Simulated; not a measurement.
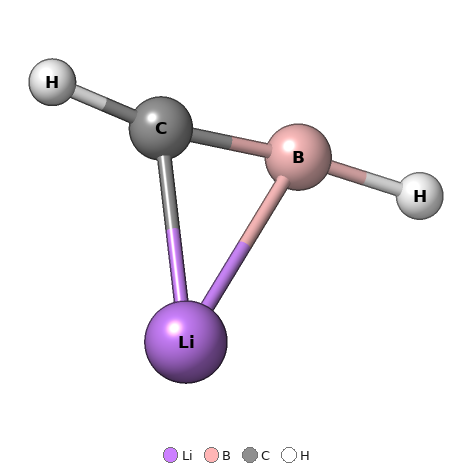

The picture shows a molecular structure as a ball-and-stick model. Every bond is drawn as one stick, whatever its order.

The geometry was computed by an optimisation with PBE-D4/def2-SVP. No frequency run is at hand to confirm it as a minimum.

Identify the structure.

Formula CH₂BLi. This geometry has Cs symmetry. All atoms lie on one plane. Coordination, clear cases only: 1 C T-shaped.

Timing: the run behind this (5 atoms in its input) took 25 s of wall time on 2 threads of Arm Neoverse V2. The host was shared with other jobs. The program was a development build.
